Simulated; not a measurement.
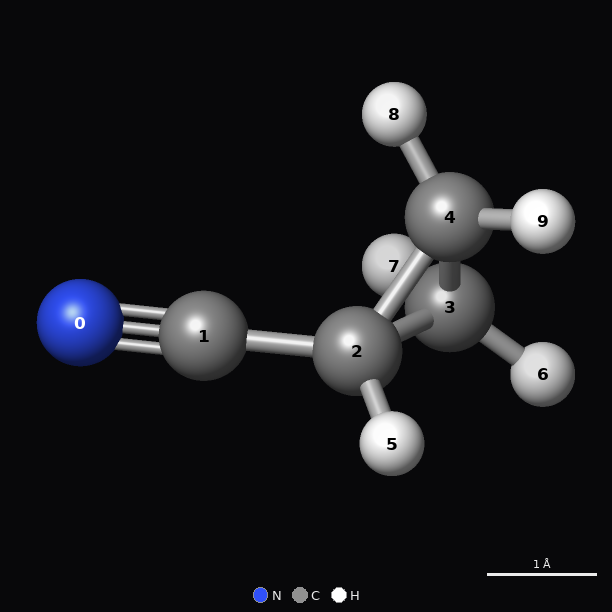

The structure as it stands in the input. Atoms are numbered from 0, in the order of the input.

The calculation was set up as follows.

```yaml
crystal:
  periodic: [false, false, false]
  atoms:
    - {symbol: N, position_ang: [-0.826282, -1.595389, 2.142445]}
    - {symbol: C, position_ang: [-0.237982, -1.023168, 1.335331]}
    - {symbol: C, position_ang: [0.483005, -0.307599, 0.327775]}
    - {symbol: C, position_ang: [-0.146205, -0.124004, -1.030957]}
    - {symbol: C, position_ang: [-0.024313, 1.042018, -0.115991]}
    - {symbol: H, position_ang: [1.556234, -0.449533, 0.365776]}
    - {symbol: H, position_ang: [0.518140, -0.189120, -1.882530]}
    - {symbol: H, position_ang: [-1.126756, -0.556281, -1.178809]}
    - {symbol: H, position_ang: [-0.921207, 1.409928, 0.364031]}
    - {symbol: H, position_ang: [0.725367, 1.793147, -0.327081]}
basis:
  gaussian: {orbitals: "6-31G*"}
hamiltonian: {xc: {name: r2SCAN}}
md: {timestep: 0.5 fs, n_steps: 50, ensemble: nve, temperature: 1500, initial_velocities: maxwell_boltzmann, seed: 71}
```

Command:

```sh
dft run in.yaml --threads 4 --pin off --events-out ev --progress --plain --max-ram 10444MiB
```

What the program printed (its end):

```
mean field -5713.67021762 eV, -209.9735076327 hartree, gradient 2.3e-5 eV, S^2 0.000000; 1 other end points of the search recorded, 0 dependent functions left out
the calculation of the forces begins
reference -5713.67022354 eV, -209.9735078504 hartree; 18, 18 occupied and 67, 67 virtual orbitals, 1052 factors
md step    50: t =    25.00 fs  T =   676.6 K  F+E_penalty+E_count = -5713.67021762 eV  E_kin = 0.699640 eV  conserved = -5712.97057795 eV  (52 SCF iters)
Total energy: -5713.67022354 eV, -209.9735078504 hartree
Atom 0 at    -0.814376    -1.379489     2.301127 Å, force     1.095483     0.019412    -2.046429 eV/Å
Atom 1 at    -0.245853    -1.146661     1.282824 Å, force    -0.612028     0.042717     0.514525 eV/Å
Atom 2 at     0.488703    -0.475053     0.173621 Å, force    -0.382887     0.499946     1.700426 eV/Å
Atom 3 at    -0.023427     0.011162    -1.183660 Å, force    -1.967024    -0.964857    -0.117962 eV/Å
Atom 4 at    -0.164850     0.935380     0.042075 Å, force     2.028128     0.885788    -0.481005 eV/Å
Atom 5 at     1.576746    -0.477753     0.396658 Å, force    -0.628357    -0.012983    -0.484164 eV/Å
Atom 6 at     0.701233     0.235245    -1.971589 Å, force     0.319234     0.079261     0.579368 eV/Å
Atom 7 at    -0.918434    -0.549580    -1.718776 Å, force     1.444784     1.356198     1.670985 eV/Å
Atom 8 at    -1.102844     1.119830     0.561660 Å, force    -0.158622    -0.472994    -0.313811 eV/Å
Atom 9 at     0.567130     1.807196     0.267013 Å, force    -1.138711    -1.432488    -1.021933 eV/Å
Dipole moment:     0.362373     0.412448    -0.704180 e Å
```

The run converged.

Run time: the run behind this (10 atoms in its input) needed 52 s of wall time on 4 threads of Arm Neoverse V2. The host was shared, and the program was a development build.
